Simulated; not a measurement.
**Molecular dynamics, with input and output: C₅H₁₅AsSi (part 2 of 3)**

The same run, continued: C₅H₁₅AsSi, SMILES CC[As]([SiH3])C(C)C; RKS r2SCAN-d3bj/def2-SVP. The geometry comes from this level: PBE0-D4/def2-TZVP.

Geometry of the input (Å):
```
C  -0.8324  -2.6384  -1.4380
C  -0.1660  -1.8664  -0.3133
As 0.5729  -0.1390  -0.9504
Si -1.4948  0.9858  -1.1498
C  1.1959  0.6337  0.7843
C  0.1535  0.7279  1.8815
C  1.8484  1.9789  0.5108
H  -1.7062  -2.1082  -1.8264
H  -1.1723  -3.6190  -1.0941
H  -0.1479  -2.7970  -2.2746
H  0.6866  -2.4235  0.0851
H  -0.8632  -1.6974  0.5094
H  -1.2934  2.4551  -1.0171
H  -2.0651  0.7202  -2.4979
H  -2.4968  0.5507  -0.1347
H  1.9723  -0.0771  1.0907
H  -0.6274  1.4502  1.6258
H  0.6134  1.0680  2.8162
H  -0.3300  -0.2295  2.0834
H  2.6301  1.9044  -0.2483
H  2.2998  2.3803  1.4239
H  1.1133  2.7102  0.1620
```

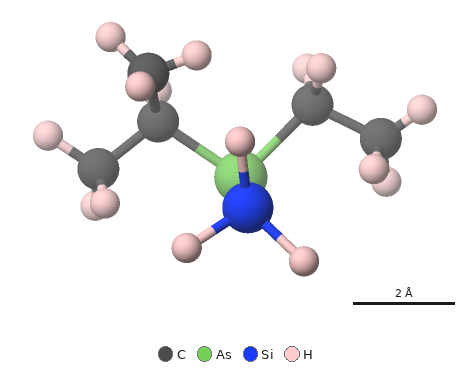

Figure 1. The geometry at step 8 of the log (ball-and-stick view, seen at a tilt).

**Trajectory as extended XYZ, continued**
```
22
Properties=species:S:1:pos:R:3:forces:R:3 step=3 time_fs=3.0 energy=-74128.96102 temperature=766.5
C    -0.8091   -2.6262   -1.4497   -3.1135  -1.8350   0.6133
C    -0.1555   -1.8861   -0.3117   -1.5729  -0.9685   1.5982
As    0.5750   -0.1488   -0.9469    0.0885  -0.3752  -0.0331
Si   -1.4937    0.9875   -1.1544    0.8853   1.0887   3.9912
C     1.2060    0.6168    0.7699   -2.0820   2.5998  -0.3772
C     0.1573    0.7959    1.8931   -1.1413  -3.5742  -0.3440
C     1.8220    1.9754    0.5055   -1.2224   0.5576  -5.0793
H    -1.6619   -1.9664   -1.8269    0.4748  -0.8893   0.4041
H    -1.3988   -3.7872   -1.0621    2.0495   3.4723  -1.3812
H    -0.1819   -2.7054   -2.3251    0.5804  -0.7842  -0.5176
H     0.6218   -2.4872    0.1877    0.4750   0.1344  -0.3186
H    -0.9857   -1.9207    0.4938    1.1014   0.9626  -0.7244
H    -1.2881    2.4967   -1.1157    0.1193  -0.4035   0.1156
H    -2.0785    0.8092   -2.3626   -1.5426  -0.8208  -2.9074
H    -2.4187    0.6589    0.0760    0.4630   0.1145  -1.0557
H     1.9974    0.0182    1.1020    1.3212  -1.7056   0.7442
H    -0.7159    1.4967    1.7438    1.0751  -0.2807  -0.2033
H     0.7332    1.0420    2.8112   -0.6226  -0.1798   0.0394
H    -0.3650   -0.3315    1.9344    1.1339   2.8282   0.7117
H     2.6072    1.9738   -0.3367   -0.5866  -0.3067   1.1828
H     2.2533    2.3553    1.3679    0.8877   1.3088   2.0645
H     1.0292    2.6914   -0.0017    1.2289  -0.9433   1.4768
22
Properties=species:S:1:pos:R:3:forces:R:3 step=4 time_fs=4.0 energy=-74128.71836 temperature=681.8
C    -0.8061   -2.6259   -1.4502   -2.9153  -1.5352  -0.4453
C    -0.1516   -1.8941   -0.3118   -1.7837  -1.4103   2.1850
As    0.5757   -0.1518   -0.9456    0.0845  -0.5045   0.0066
Si   -1.4925    0.9882   -1.1553    0.7874   1.2618   3.7782
C     1.2068    0.6140    0.7690   -1.6547   2.5869  -0.2553
C     0.1570    0.8146    1.8957   -0.8167  -3.9090  -0.1719
C     1.8112    1.9766    0.4963   -0.1823   1.1285  -3.5410
H    -1.6442   -1.9242   -1.8197    0.5603  -1.1410   0.4417
H    -1.4358   -3.7785   -1.0864    2.2250   3.4654  -1.3130
H    -0.1778   -2.6837   -2.3584    0.0921  -0.8022   0.2034
H     0.6095   -2.5135    0.2150    0.3448   0.3807  -0.5381
H    -1.0172   -1.9779    0.4907    1.4822   1.2283  -0.9485
H    -1.2797    2.5080   -1.1535    0.1394  -0.5550   0.1571
H    -2.1093    0.8268   -2.3640   -1.4469  -0.8258  -2.5161
H    -2.3815    0.6999    0.1243    0.4496   0.0870  -1.2263
H     2.0231    0.0230    1.1073    0.7224  -1.3319   0.5621
H    -0.7291    1.5097    1.7816    1.2473  -0.2357  -0.2905
H     0.7718    1.0227    2.8148   -0.9758  -0.2098  -0.2343
H    -0.3632   -0.3182    1.8890    1.0740   2.8115   0.9986
H     2.5911    1.9911   -0.3486   -0.4199  -0.4079   1.2165
H     2.2578    2.3723    1.4006    0.0599   0.6429   0.3764
H     1.0363    2.6748   -0.0339    0.9261  -0.7248   1.5548
22
Properties=species:S:1:pos:R:3:forces:R:3 step=5 time_fs=5.0 energy=-74128.83369 temperature=721.2
C    -0.8077   -2.6277   -1.4522   -2.4820  -1.1794  -1.2241
C    -0.1496   -1.9046   -0.3094   -1.8392  -1.6135   2.3031
As    0.5773   -0.1554   -0.9445    0.0750  -0.6406   0.0345
Si   -1.4900    0.9895   -1.1547    0.3624   1.2832   2.7660
C     1.2078    0.6141    0.7682   -0.9731   2.3628  -0.0814
C     0.1581    0.8290    1.8986   -0.3537  -3.8938  -0.0826
C     1.8021    1.9795    0.4842    0.7487   1.3618  -1.6653
H    -1.6226   -1.8912   -1.8102    0.4834  -1.2370   0.3803
H    -1.4463   -3.7379   -1.1244    2.2324   3.2385  -1.1616
H    -0.1725   -2.6679   -2.3850   -0.2818  -0.8031   0.7540
H     0.5996   -2.5358    0.2312    0.3158   0.5019  -0.6366
H    -1.0346   -2.0183    0.4792    1.5932   1.3967  -0.9055
H    -1.2738    2.5152   -1.1846    0.1606  -0.6454   0.1742
H    -2.1545    0.8325   -2.3886   -0.9444  -0.7182  -1.4089
H    -2.3331    0.7388    0.1631    0.3491   0.0384  -1.2901
H     2.0462    0.0136    1.1161   -0.0319  -0.7820   0.2731
H    -0.7299    1.5224    1.8187    1.2804  -0.1114  -0.3807
H     0.8050    0.9993    2.8144   -1.2217  -0.1815  -0.3746
H    -0.3491   -0.2768    1.8500    0.8280   2.3708   1.2489
H     2.5732    2.0115   -0.3473   -0.0278  -0.5135   0.9754
H     2.2615    2.3956    1.4397   -0.6428   0.0463  -1.1099
H     1.0504    2.6507   -0.0541    0.3695  -0.2812   1.4118
22
Properties=species:S:1:pos:R:3:forces:R:3 step=6 time_fs=6.0 energy=-74129.10528 temperature=844.5
C    -0.8127   -2.6309   -1.4554   -1.6695  -0.4734  -1.7124
C    -0.1486   -1.9165   -0.3035   -1.8243  -1.5636   2.0012
As    0.5792   -0.1593   -0.9436    0.0527  -0.7756   0.0604
Si   -1.4869    0.9921   -1.1524   -0.1074   1.2251   1.5090
C     1.2080    0.6162    0.7674   -0.2049   2.0572   0.0910
C     0.1620    0.8404    1.9001    0.1928  -3.3501   0.0063
C     1.7948    1.9837    0.4715    1.5065   1.0511   0.1012
H    -1.5960   -1.8664   -1.7993    0.2748  -1.1699   0.2386
H    -1.4337   -3.6657   -1.1716    1.9154   2.4981  -0.8658
H    -0.1651   -2.6586   -2.3984   -0.5242  -0.7927   1.0524
H     0.5941   -2.5483    0.2397    0.3915   0.4625  -0.6129
H    -1.0387   -2.0434    0.4618    1.4800   1.4711  -0.6601
H    -1.2701    2.5182   -1.2099    0.1867  -0.6665   0.1711
H    -2.2097    0.8318   -2.4247   -0.3111  -0.5797  -0.1881
H    -2.2753    0.7770    0.1887    0.1560  -0.0303  -1.2050
H     2.0621   -0.0071    1.1298   -0.7354  -0.1891  -0.0510
H    -0.7218    1.5316    1.8560    1.1953   0.1119  -0.4911
H     0.8263    0.9772    2.8120   -1.3097  -0.1386  -0.3964
H    -0.3280   -0.2109    1.8199    0.3528   1.3462   1.4188
H     2.5598    2.0304   -0.3353    0.4826  -0.5898   0.5518
H     2.2598    2.4205    1.4713   -1.0635  -0.3261  -2.0346
H     1.0659    2.6164   -0.0659   -0.4370   0.4222   1.0155
22
Properties=species:S:1:pos:R:3:forces:R:3 step=7 time_fs=7.0 energy=-74129.23123 temperature=901.0
C    -0.8195   -2.6335   -1.4578   -0.0645   1.1142  -2.2507
C    -0.1480   -1.9294   -0.2959   -1.6288  -1.3284   1.4560
As    0.5815   -0.1635   -0.9423    0.0237  -0.8786   0.0887
Si   -1.4841    0.9958   -1.1490   -0.4572   1.0549   0.3124
C     1.2077    0.6199    0.7685    0.3852   1.7543   0.1880
C     0.1670    0.8504    1.9015    0.9404  -1.9503   0.1397
C     1.7902    1.9884    0.4617    2.1112   0.3264   1.5955
H    -1.5678   -1.8538   -1.7879   -0.0361  -0.8769   0.0316
H    -1.4071   -3.5697   -1.2238    0.8852   0.5980  -0.2685
H    -0.1552   -2.6568   -2.4003   -0.7032  -0.7541   1.1968
H     0.5933   -2.5535    0.2469    0.4881   0.3421  -0.5531
H    -1.0302   -2.0538    0.4405    1.1221   1.4597  -0.2243
H    -1.2664    2.5135   -1.2317    0.2177  -0.5725   0.1570
H    -2.2723    0.8288   -2.4657    0.2790  -0.4508   0.8393
H    -2.2090    0.8083    0.2037   -0.1146  -0.0949  -0.9740
H     2.0666   -0.0356    1.1422   -1.2006   0.3176  -0.2935
H    -0.7051    1.5447    1.8942    1.0435   0.3663  -0.6178
H     0.8301    0.9580    2.8106   -1.1964  -0.0963  -0.2863
H    -0.3067   -0.1286    1.8046   -0.5124  -0.5095   1.4136
H     2.5517    2.0377   -0.3175    1.0161  -0.5945   0.0549
H     2.2504    2.4412    1.4853   -1.2296  -0.4839  -2.4235
H     1.0773    2.5766   -0.0715   -1.3687   1.2573   0.4182
22
Properties=species:S:1:pos:R:3:forces:R:3 step=8 time_fs=8.0 energy=-74128.92805 temperature=740.6
C    -0.8261   -2.6360   -1.4610    2.8181   4.5036  -2.9317
C    -0.1469   -1.9434   -0.2891   -1.3796  -0.9689   0.8040
As    0.5838   -0.1681   -0.9407    0.0122  -0.9513   0.0977
Si   -1.4809    1.0002   -1.1444   -0.6078   0.7717  -0.6543
C     1.2081    0.6256    0.7700    0.6853   1.4145   0.2479
C     0.1721    0.8589    1.9029    1.9084   0.0425   0.1373
C     1.7895    1.9931    0.4545    2.2267  -0.2475   2.3614
H    -1.5430   -1.8495   -1.7756   -0.3797  -0.4374  -0.2095
H    -1.3732   -3.4708   -1.2787   -1.4690  -3.2413   0.7127
H    -0.1467   -2.6577   -2.3941   -0.7887  -0.7022   1.1822
H     0.5951   -2.5552    0.2497    0.6254   0.1554  -0.4410
H    -1.0150   -2.0488    0.4244    0.6464   1.3600   0.2463
H    -1.2582    2.4994   -1.2497    0.2528  -0.3419   0.1302
H    -2.3346    0.8245   -2.4970    0.7081  -0.3549   1.5015
H    -2.1390    0.8307    0.2097   -0.4316  -0.1477  -0.5949
H     2.0614   -0.0623    1.1507   -1.4121   0.6859  -0.4368
H    -0.6783    1.5614    1.9273    0.7770   0.6643  -0.7284
H     0.8144    0.9372    2.8071   -0.8036  -0.0285   0.0854
H    -0.2933   -0.0519    1.8063   -1.7256  -2.9166   1.1856
H     2.5530    2.0379   -0.3003    1.3873  -0.5540  -0.3592
H     2.2293    2.4531    1.4738   -1.1516  -0.4408  -2.3091
H     1.0774    2.5492   -0.0746   -1.8984   1.7353  -0.0275
22
Properties=species:S:1:pos:R:3:forces:R:3 step=9 time_fs=9.0 energy=-74128.43718 temperature=565.2
C    -0.8288   -2.6365   -1.4671    6.0020   8.3365  -3.1486
C    -0.1457   -1.9587   -0.2829   -1.0688  -0.6450   0.2505
As    0.5861   -0.1726   -0.9394   -0.0083  -1.0112   0.0936
Si   -1.4772    1.0048   -1.1393   -0.5652   0.4229  -1.4480
C     1.2071    0.6313    0.7710    0.7649   1.0662   0.2920
C     0.1766    0.8660    1.9040    2.4053   0.7988  -0.0998
C     1.7911    1.9977    0.4482    1.7828  -0.5090   1.9964
H    -1.5244   -1.8525   -1.7652   -0.7155   0.0869  -0.4429
H    -1.3497   -3.4032   -1.3306   -4.3540  -7.6085   1.5516
H    -0.1432   -2.6588   -2.3794   -0.6615  -0.6368   0.9079
H     0.6036   -2.5569    0.2506    0.6833   0.0126  -0.3771
H    -0.9960   -2.0386    0.4216    0.1959   1.2265   0.6056
H    -1.2430    2.4804   -1.2643    0.2837  -0.0268   0.0927
H    -2.3839    0.8174   -2.5115    0.9620  -0.2837   1.8430
H    -2.0742    0.8452    0.2061   -0.7642  -0.1921  -0.0679
H     2.0448   -0.0872    1.1563   -1.4261   0.9460  -0.5143
H    -0.6453    1.5763    1.9540    0.3624   1.0661  -0.8025
H     0.7885    0.9140    2.8058   -0.2902   0.0302   0.5745
H    -0.3043   -0.0088    1.8169   -2.3880  -4.0614   0.9569
H     2.5702    2.0337   -0.2863    1.3419  -0.4900  -0.4798
H     2.1955    2.4534    1.4413   -0.8455  -0.1690  -1.6972
H     1.0628    2.5397   -0.0790   -1.6969   1.6408  -0.0865
22
Properties=species:S:1:pos:R:3:forces:R:3 step=10 time_fs=10.0 energy=-74128.77284 temperature=677.9
C    -0.8259   -2.6303   -1.4742    5.5918   6.9542  -1.9313
C    -0.1457   -1.9745   -0.2777   -0.6892  -0.3010  -0.0623
As    0.5887   -0.1770   -0.9378   -0.0306  -1.0206   0.0671
Si   -1.4733    1.0098   -1.1349   -0.4331   0.0106  -2.1300
C     1.2057    0.6370    0.7729    0.5392   0.7919   0.2505
C     0.1815    0.8727    1.9057    1.4138  -0.7760  -0.5530
C     1.7944    2.0022    0.4435    0.9221  -0.7158   0.5679
H    -1.5102   -1.8620   -1.7564   -1.1697   0.7542  -0.7056
H    -1.3611   -3.4031   -1.3664   -3.9903  -7.0103   1.3453
H    -0.1463   -2.6634   -2.3537   -0.1863  -0.5471   0.2421
H     0.6186   -2.5617    0.2442    0.6181  -0.0526  -0.3437
H    -0.9777   -2.0168    0.4304   -0.1025   1.0465   0.8005
H    -1.2282    2.4599   -1.2793    0.3213   0.3450   0.0493
H    -2.4171    0.8043   -2.5130    1.0972  -0.2203   2.0039
H    -2.0175    0.8527    0.1982   -1.0714  -0.2286   0.5214
H     2.0106   -0.1099    1.1554   -1.1638   1.0401  -0.4726
H    -0.6145    1.5947    1.9771    0.0588   1.3356  -0.8449
H     0.7584    0.8891    2.8106    0.2122   0.0531   1.0524
H    -0.3481   -0.0106    1.8321   -1.6228  -2.6134   0.8734
H     2.6006    2.0234   -0.2737    0.9314  -0.3861  -0.3470
H     2.1523    2.4454    1.3980   -0.2976   0.3830  -0.4965
H     1.0361    2.5447   -0.0797   -0.9487   1.1577   0.1130
22
Properties=species:S:1:pos:R:3:forces:R:3 step=11 time_fs=11.0 energy=-74129.42619 temperature=865.5
C    -0.8182   -2.6176   -1.4822    1.8623   1.7371  -0.0435
C    -0.1474   -1.9895   -0.2730   -0.2768   0.0794  -0.2430
As    0.5915   -0.1816   -0.9356   -0.0489  -0.9618   0.0391
Si   -1.4695    1.0148   -1.1320   -0.3334  -0.4282  -2.4989
C     1.2050    0.6434    0.7778   -0.0337   0.7556   0.0053
C     0.1866    0.8777    1.9087   -0.2697  -2.7043  -0.9388
C     1.7996    2.0059    0.4392   -0.1494  -1.1303  -1.6337
H    -1.5061   -1.8660   -1.7529   -1.4460   1.1415  -0.8748
H    -1.4098   -3.4652   -1.3808   -0.8673  -2.3438   0.6712
H    -0.1521   -2.6740   -2.3253    0.5579  -0.4881  -0.7131
H     0.6338   -2.5696    0.2321    0.5006  -0.0767  -0.3061
H    -0.9591   -1.9809    0.4461   -0.2949   0.8269   0.8685
H    -1.2183    2.4409   -1.2998    0.3750   0.7276   0.0115
H    -2.4345    0.7895   -2.4972    1.1307  -0.1820   2.0166
H    -1.9750    0.8586    0.1960   -1.2517  -0.2352   0.9244
H     1.9622   -0.1209    1.1445   -0.5521   0.8059  -0.2389
H    -0.5854    1.6216    1.9928   -0.0280   1.3328  -0.8623
H     0.7253    0.8631    2.8221    0.6284   0.0357   1.4452
H    -0.4114   -0.0374    1.8498   -0.2855  -0.4295   0.7689
H     2.6402    2.0040   -0.2606    0.3355  -0.2360  -0.0888
H     2.1047    2.4363    1.3512    0.4467   1.2423   1.3405
H     1.0054    2.5602   -0.0783    0.0003   0.5313   0.3507
22
Properties=species:S:1:pos:R:3:forces:R:3 step=12 time_fs=12.0 energy=-74129.47000 temperature=905.4
C    -0.8098   -2.6039   -1.4909   -1.4273  -1.3981   1.3073
C    -0.1504   -2.0046   -0.2684    0.1281   0.3899  -0.3263
As    0.5945   -0.1861   -0.9332   -0.0931  -0.8701  -0.0020
Si   -1.4659    1.0202   -1.1298   -0.3080  -0.7682  -2.3676
C     1.2042    0.6491    0.7832   -0.8645   1.1050  -0.3399
C     0.1899    0.8801    1.9126   -1.4109  -3.6910  -0.6748
C     1.8064    2.0094    0.4343   -1.0002  -1.6556  -3.6191
H    -1.5135   -1.8537   -1.7606   -1.1410   0.8308  -0.8093
H    -1.4733   -3.5474   -1.3876    1.3195   1.0015   0.2411
H    -0.1526   -2.6942   -2.3039    1.2248  -0.4876  -1.5424
H     0.6509   -2.5781    0.2215    0.2801  -0.0412  -0.3176
H    -0.9416   -1.9381    0.4641   -0.3900   0.5950   0.8361
H    -1.2093    2.4298   -1.3221    0.4132   0.9746  -0.0108
H    -2.4393    0.7740   -2.4588    1.0732  -0.1652   1.8730
H    -1.9550    0.8652    0.2041   -1.2390  -0.1911   0.9466
H     1.9053   -0.1224    1.1291    0.3730   0.1836   0.1482
H    -0.5543    1.6587    2.0001    0.0417   1.0758  -0.8516
H     0.6976    0.8386    2.8493    0.6598   0.0251   1.2032
H    -0.4751   -0.0680    1.8724    0.7387   1.1014   0.5825
H     2.6831    1.9809   -0.2466   -0.2582  -0.0591   0.1764
H     2.0612    2.4358    1.3176    1.0341   2.0613   3.0434
H     0.9766    2.5768   -0.0789    0.8461  -0.0165   0.5036
```

Time and hardware: the run behind this (22 atoms in its input) took 29 s (wall time) on one NVIDIA H100 GPU, with 4 threads of AMD EPYC 7R13. The command was `dft run in.yaml --threads 4 --pin off --events-out ev --progress --plain --max-ram 66560MiB --backend cuda --devices 0, --max-vram 37GiB`. The host and GPU were shared, and the program was a development build.
